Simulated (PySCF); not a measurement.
NMR shielding calculation of C$_{3}$H$_{9}$NSi

C$_{3}$H$_{9}$NSi, SMILES C=CCN[SiH3], computed with GIAO WP04/pcSseg-1 NMR shielding, non-relativistic, gas phase (PySCF 2.14.0).

The geometry comes from this level: PBE0-D3(BJ)/def2-SVP. Figures and captions count atoms from 1; the log counts them from 0 in places.

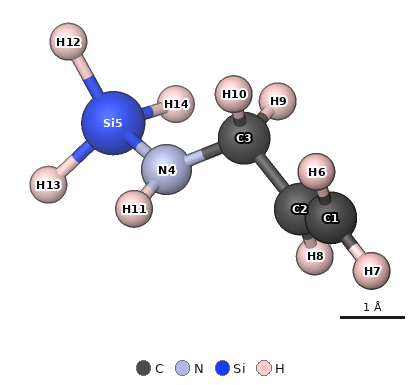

Figure 1. The structure as given in the input (ball-and-stick view, seen at a tilt; atoms are numbered from 1 in the order of the input). Bond lengths as drawn: C–C 1.33 to 1.50 Å, C–H 1.09 to 1.11 Å, C–N 1.45 Å, H–N 1.01 Å, H–Si 1.49 to 1.50 Å and N–Si 1.73 Å.

Input
```
{"job": {"kind": "nmr", "xc": "WP04", "basis": "pcSseg-1", "pop": false}, "charge": 0, "multiplicity": 1}
C     -2.674918     0.164755     0.131701
C     -1.493093     0.470363    -0.404282
C     -0.307414    -0.445547    -0.436554
N      0.855731     0.169081     0.164272
Si     2.486805    -0.062219    -0.365034
H     -2.855329    -0.813195     0.591189
H     -3.507752     0.872824     0.127555
H     -1.328291     1.460906    -0.846149
H     -0.063842    -0.673716    -1.490942
H     -0.579382    -1.414091     0.029641
H      0.694739     0.492044     1.112192
H      3.089247    -1.406573    -0.064935
H      3.330110     0.969207     0.310231
H      2.528060     0.106199    -1.850900
```

The first line tells a small driver script what to run in PySCF; the rest is the geometry in Å.

Run on 1 CPU thread, shared host.

Launch command:
```bash
OMP_NUM_THREADS=1 python <driver script> task.json out
```

Log
```
coarse grid: 11528 points
cycle   1  E = -471.4486927141  dE =  2.011e-01  |g| = 6.833e-01  |ddm| = 3.285e+00
cycle   2  E = -471.3147096476  dE =  1.340e-01  |g| = 1.007e+00  |ddm| = 1.496e+00
cycle   3  E = -471.5519465085  dE = -2.372e-01  |g| = 1.486e-01  |ddm| = 1.098e+00
cycle   4  E = -471.5565164965  dE = -4.570e-03  |g| = 5.172e-02  |ddm| = 1.535e-01
cycle   5  E = -471.5570628692  dE = -5.464e-04  |g| = 2.493e-02  |ddm| = 5.146e-02
cycle   6  E = -471.5572139376  dE = -1.511e-04  |g| = 6.682e-03  |ddm| = 2.182e-02
cycle   7  E = -471.5572251977  dE = -1.126e-05  |g| = 8.102e-04  |ddm| = 5.801e-03
cycle   8  E = -471.5572253612  dE = -1.635e-07  |g| = 1.253e-04  |ddm| = 1.078e-03
final grid: 104896 points
cycle   9  E = -471.5957177991  dE = -3.395e-05  |g| = 6.714e-03  |ddm| = 2.785e-02
cycle  10  E = -471.5957092506  dE =  8.548e-06  |g| = 8.988e-03  |ddm| = 1.325e-02
cycle  11  E = -471.5957287807  dE = -1.953e-05  |g| = 1.418e-03  |ddm| = 8.138e-03
cycle  12  E = -471.5957292162  dE = -4.355e-07  |g| = 3.032e-04  |ddm| = 1.223e-03
cycle  13  E = -471.5957292340  dE = -1.785e-08  |g| = 1.541e-04  |ddm| = 3.183e-04
cycle  14  E = -471.5957292397  dE = -5.610e-09  |g| = 4.106e-05  |ddm| = 1.287e-04
cycle  15  E = -471.5957292400  dE = -3.851e-10  |g| = 5.270e-06  |ddm| = 3.877e-05
```

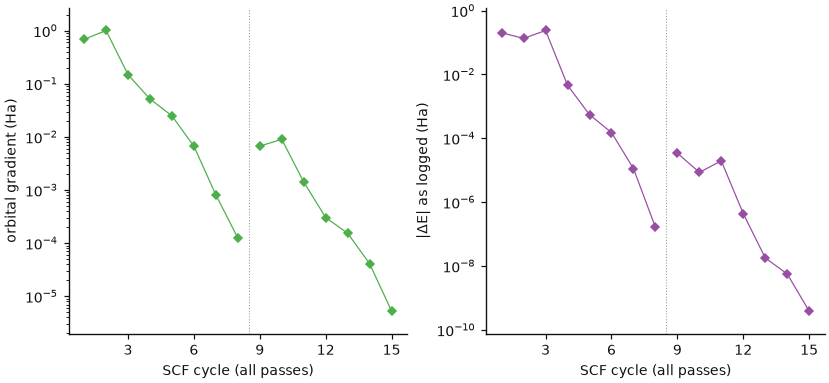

Figure 2. Convergence of the self-consistent field: orbital gradient and size of the energy change against the SCF cycle. The dotted line marks the change from a coarse to the final integration grid. The first 8 cycles use a coarse grid, the final grid takes over at cycle 9, and the field converges after 15 cycles in all.

```
converged SCF energy = -471.5957292400

GIAO shielding tensors (ppm)
atom      isotropic    diamagn.    paramagn.     s11        s22        s33       span
  0 C       52.165     254.666    -202.501    -59.951     70.543    145.904    205.855
  1 C       24.501     255.982    -231.481    -97.068     35.680    134.890    231.958
  2 C      119.978     245.684    -125.706    100.242    118.219    141.473     41.231
  3 N      227.021     325.823     -98.802    188.514    233.069    259.479     70.965
  4 Si     394.803     880.677    -485.874    355.674    371.836    456.898    101.224
  5 H       26.523      31.363      -4.840     23.401     25.940     30.230      6.829
  6 H       26.644      28.247      -1.603     24.049     25.750     30.132      6.083
  7 H       25.793      31.849      -6.057     23.116     25.394     28.868      5.752
  8 H       28.458      31.243      -2.786     24.626     28.655     32.092      7.466
  9 H       28.321      32.041      -3.720     23.980     27.645     33.338      9.358
 10 H       31.843      35.205      -3.363     23.830     31.001     40.696     16.866
 11 H       27.529      28.929      -1.399     24.064     25.679     32.845      8.781
 12 H       27.715      29.034      -1.319     24.551     26.020     32.575      8.024
 13 H       27.745      29.703      -1.958     24.547     26.582     32.107      7.560
```

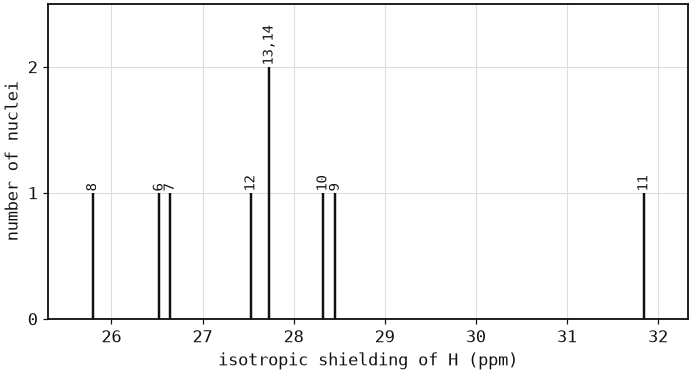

Figure 3. Isotropic shieldings of the hydrogen nuclei in this fixed geometry, labelled by atom number; shielding grows to the right, so chemical shift grows to the left. The least shielded is H8 (25.8 ppm), the most shielded H11 (31.8 ppm).

Results in brief

| quantity | value |
| --- | --- |
| outcome | converged |
| total energy | −471.595729 hartree |
| HOMO | −7.88 eV |
| LUMO | −1.96 eV |
| dipole moment | 0.83 D |
| isotropic shielding, C | 24.5 to 120.0 ppm |
| isotropic shielding, N | 227.0 ppm |
| isotropic shielding, Si | 394.8 ppm |
| isotropic shielding, H | 25.8 to 31.8 ppm |
| wall time | 7.8 s |
| peak memory | 0.72 GiB |

Hardware used: one thread of Arm Neoverse V2. The machine was shared with other jobs.
